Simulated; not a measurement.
## Electronic structure of CH4AsNO (SMILES OC=N[AsH2]) in real space

Input

```
crystal:
  periodic: [false, false, false]
  atoms:
    - {symbol: O, position_ang: [-1.220602, 1.844020, -0.017100]}
    - {symbol: C, position_ang: [-0.224187, 0.982067, 0.207223]}
    - {symbol: N, position_ang: [-0.253850, -0.205040, -0.213007]}
    - {symbol: As, position_ang: [1.249488, -1.234465, 0.217736]}
    - {symbol: H, position_ang: [-1.890614, 1.366345, -0.528454]}
    - {symbol: H, position_ang: [0.571775, 1.463037, 0.785212]}
    - {symbol: H, position_ang: [1.410387, -1.822490, -1.179872]}
    - {symbol: H, position_ang: [0.449803, -2.450473, 0.672462]}
basis:
  gaussian: {orbitals: def2-TZVPP}
hamiltonian: {xc: pbe0, dispersion: d4}
output: {orbitals: {seedname: orbitals}}
```

Launched as:

```sh
dft run in.yaml --threads 2 --pin off --events-out ev --progress --plain --max-ram 4352MiB
```

Geometry: PBE0-D4/def2-TZVP.

All numbers below come from RKS PBE0-D4/def2-TZVPP.

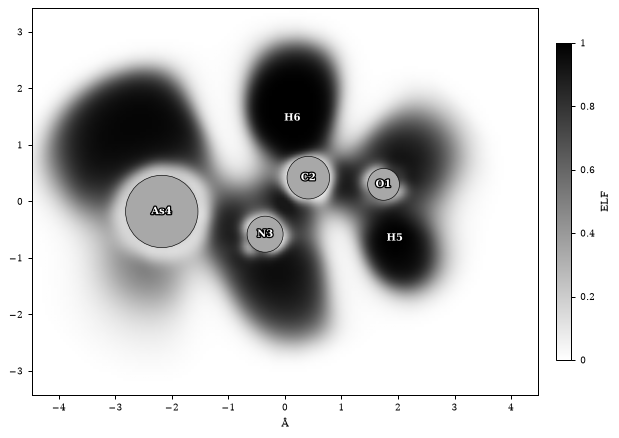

Figure 1. ELF on the plane of atoms C2, O1 and H5. Grey discs cover the atomic cores.

Q: Interpret the plot.

A: The section cuts through O, C, N, As and H sites. C–N (1.26 Å): the ELF peaks at about 0.90 between the atoms (a multiple bond). C–O (1.34 Å): the ELF peaks at about 0.90 between the atoms: a polar covalent bond. As–N (1.87 Å): the ELF peaks at about 0.85 between the atoms (a polar covalent bond). O–H (0.97 Å): the ELF climbs to about 1 towards the hydrogen, as it does in any bond to H; an ordinary covalent bond to hydrogen. C–H (1.09 Å): the ELF climbs to about 1 towards the hydrogen; a covalent bond by its length. The ELF also peaks beside N3 and O1, away from the bonds: lone-pair regions.

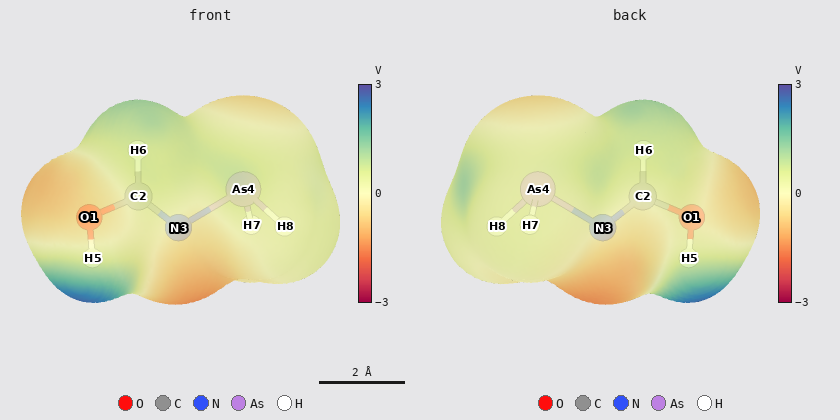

Figure 2. The molecular electrostatic potential painted on the density surface at 0.002 e/bohr³, seen from the front and from behind; red is negative and blue positive.

Q: Where is the surface potential most negative and most positive?

A: The most negative region (about −1.4 V) lies over N3, the most positive (about +2.6 V) over H5. N3 is a likely acceptor of a hydrogen bond.

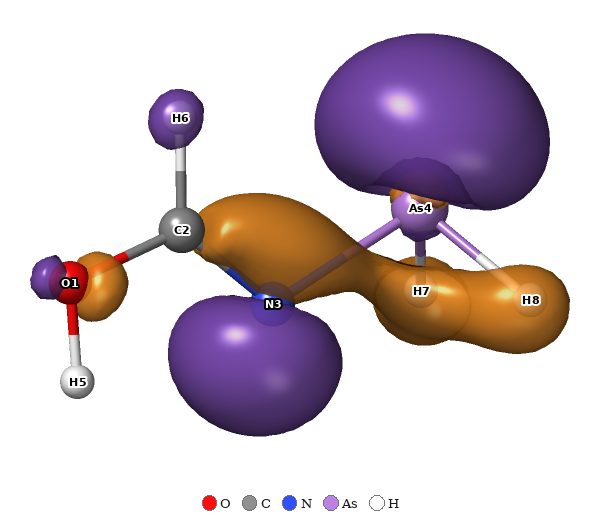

Figure 3. The HOMO at ±0.15 Å⁻³ᐟ² (orange and purple are the two phases), seen at a tilt.

Q: Where does this orbital lie, and at what energy?

A: It lies mainly on As4 (about 50 %) and N3 (about 30 %). Its energy is −6.93 eV.

Timing: the PBE0-D4/def2-TZVPP single point behind this (8 atoms in its input) needed 1.9 s of wall time on 2 threads of Intel Xeon 6975P-C. The host was shared, so the time is rough. The program was a development build.
